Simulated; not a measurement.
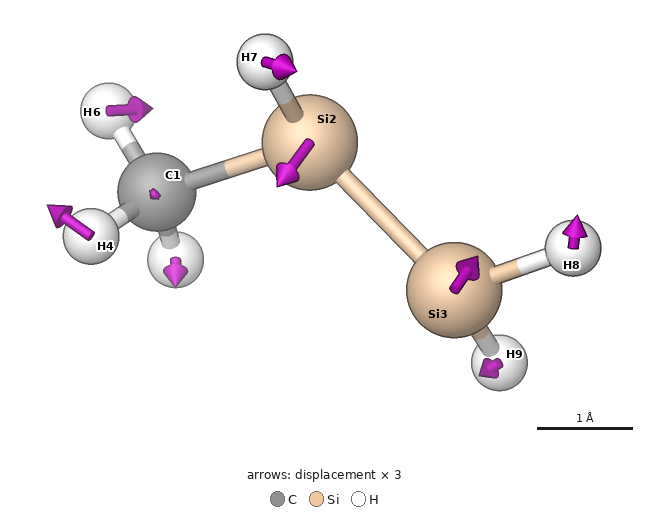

This is a relaxation of CH₆Si₂. The starting structure is drawn; purple arrows show the displacements, 3 times their true length. The two geometries are superimposed by the best rigid fit.

A ball-and-stick model, seen from a free direction.

Level of theory: RKS PBE0-D4/def2-TZVP.

Input file:
```yaml
crystal:
  periodic: [false, false, false]
  atoms:
    - {symbol: C, position_ang: [-0.581200, 1.169650, -0.870830]}
    - {symbol: Si, position_ang: [0.364340, -0.449910, -0.540910]}
    - {symbol: Si, position_ang: [0.506440, -1.156880, 1.544350]}
    - {symbol: H, position_ang: [0.036410, 2.037420, -0.649300]}
    - {symbol: H, position_ang: [-1.475780, 1.234310, -0.257980]}
    - {symbol: H, position_ang: [-0.888420, 1.245730, -1.911570]}
    - {symbol: H, position_ang: [1.592500, -0.300770, -1.348980]}
    - {symbol: H, position_ang: [1.204730, -2.432920, 1.763460]}
    - {symbol: H, position_ang: [-0.759010, -1.346640, 2.271750]}
basis:
  gaussian: {orbitals: def2-TZVP}
hamiltonian: {xc: pbe0, dispersion: d4}
relax: {f_tol: 0.005, max_steps: 200}
```

Command:
```bash
dft run in.yaml --threads 2 --pin off --events-out ev --progress --plain --max-ram 4352MiB
```

> What happened in the run?

After 8 accepted moves (10 points after the start) the energy has fallen by 14.3 kJ/mol. Largest force component: 0.89 eV/Å at the start, 0.0039 eV/Å at the end. The line search rejected the trial steps at points 4, 7 of the run, counted from 0. The largest move after the best rigid fit is that of Si2, 0.24 Å. By element the largest moves are Si 0.24 Å, H 0.21 Å, C 0.04 Å. Some distances before and after: Si2–Si3 2.206 → 2.144 Å, C1–Si2 1.904 → 1.869 Å, Si3–H8 1.471 → 1.481 Å, Si2–H7 1.478 → 1.484 Å. Bond angles that change, for instance: H8–Si3–H9 102.9° → 114.0°, C1–Si2–H7 103.4° → 114.0°, C1–Si2–Si3 117.9° → 124.1°. Cost: 31 s on 2 threads of Arm Neoverse V1 (shared host).
